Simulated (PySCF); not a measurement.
# C₂H₁₂Ga₂N₂ ((H2Ga-mu-NHMe)2): what the fields show

Input

```
{"job": {"kind": "uv", "xc": "wB97X-D", "basis": "def2-SVPD", "ip": false, "nstates": 15}, "charge": 0, "multiplicity": 1}
Ga     1.010817     0.876383     0.805188
H      1.020144     1.581886     2.211248
H      2.182846     0.911711    -0.242567
N     -0.731638     1.280629    -0.133152
C     -0.660700     1.730813    -1.522785
Ga    -1.437267    -0.582050     0.209543
H     -1.587525    -1.337372    -1.161104
H     -2.519857    -0.520612     1.349093
N      0.362117    -1.026281     1.013597
C      1.144773    -2.072780     0.355745
H     -1.267695     1.955363     0.412335
H     -0.144712     2.700711    -1.617955
H     -1.660614     1.826650    -1.977766
H     -0.097721     0.998832    -2.120346
H      0.259539    -1.252587     2.002626
H      1.266181    -1.828960    -0.709650
H      0.650874    -3.057101     0.414261
H      2.154109    -2.168315     0.789410
```

Run with:

```sh
OMP_NUM_THREADS=1 python probes_run.py task.json out
```

Geometry: PBE0-D3(BJ)/def2-SVP.

Level of theory: PySCF 2.14.0, wB97X-D/def2-SVPD, SCF density, gas phase.

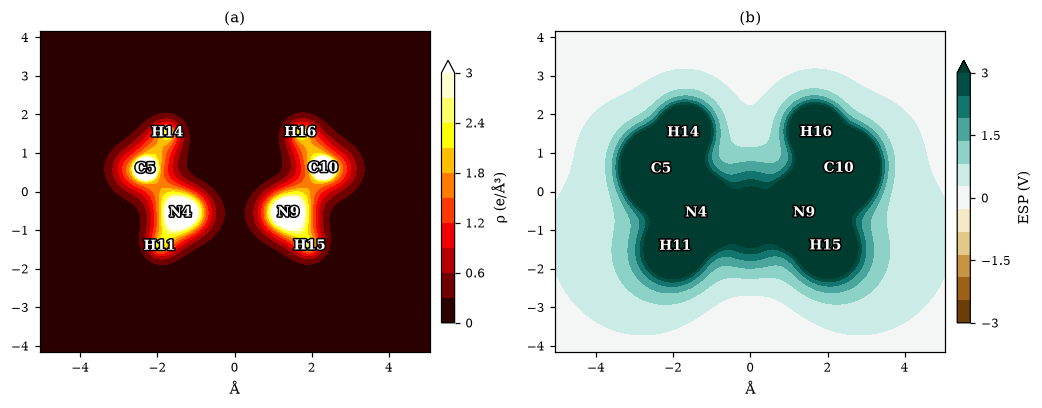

Figure 1. (a) total electron density; (b) molecular electrostatic potential on the plane of atoms C5, N4 and H11.

> Describe what can be read from this map.

- The plane passes through N, C and H nuclei.
- C–N (1.46 Å): ρ is about 1.9 e/Å³ halfway.
- N–H (1.02 Å): ρ is about 2.8 e/Å³ halfway.
- C–H (1.10 Å): ρ is about 2 e/Å³ halfway.
- The potential has no marked negative region in this plane.

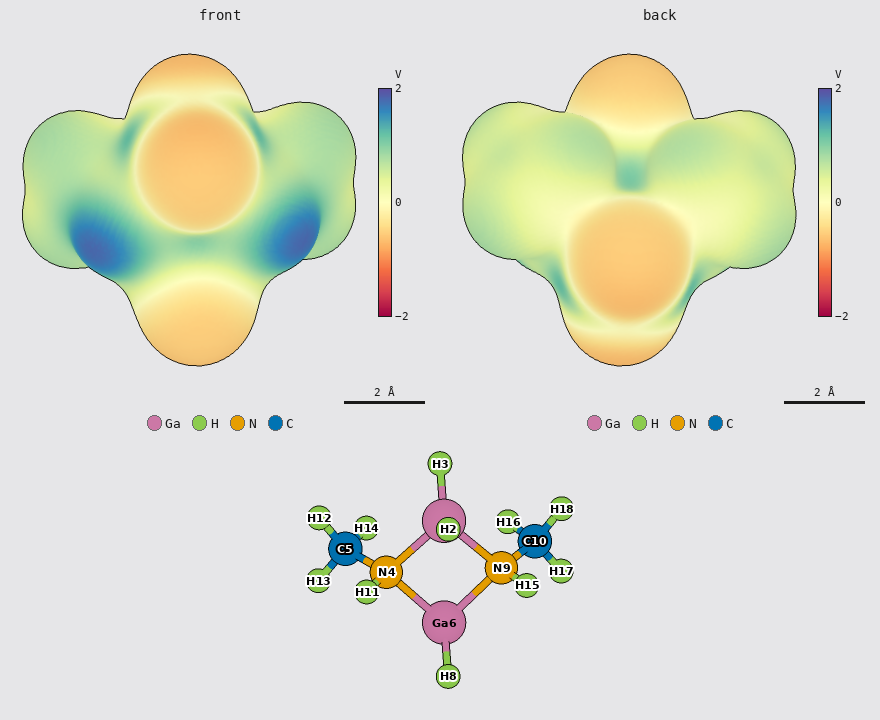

Figure 2. The electrostatic potential painted on the density surface at 0.002 e/bohr³, seen from the front and from behind; red is negative and blue positive. The bare structure is drawn below in the same view.

> Describe the electrostatic potential map.

The most negative region (about −0.7 V) lies over H2, H3, H7 and H8, the most positive (about +1.8 V) over H11 and H15.

> What dipole moment does the calculation give?

Its dipole moment is 0.23 D.

Run time: the TDDFT wB97X-D/def2-SVPD run behind this (18 atoms in its input) took 69 s of wall time on one thread of AMD EPYC 9R45, with a peak memory of 1.4 GiB. The host was shared with other jobs.
